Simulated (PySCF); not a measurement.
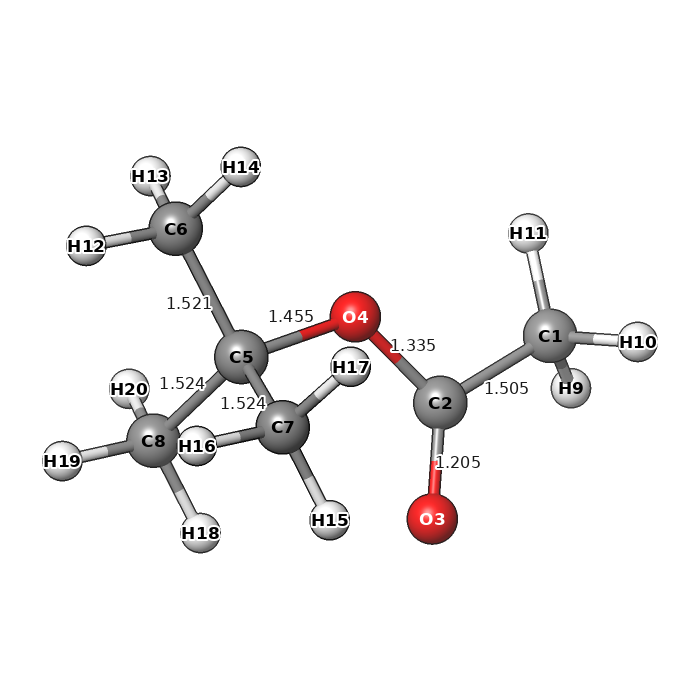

The numbers beside the sticks are distances in Å. Sticks don't show bond order. The computed structure is the end point of a PBE0-D3(BJ)/def2-SVP optimisation. No frequency run is at hand to confirm it as a minimum.

> Assign a bond order to each marked bond.

C1–C2 single; C2–O3 double; C2–O4 single; O4–C5 single; C5–C6 single; C5–C7 single; C5–C8 single.

> Give the structure as SMILES.

CC(=O)OC(C)(C)C

The PBE0-D3(BJ)/def2-SVP geometry optimisation behind this (20 atoms in its input) needed 50 s of wall time on one thread (processor not recorded).
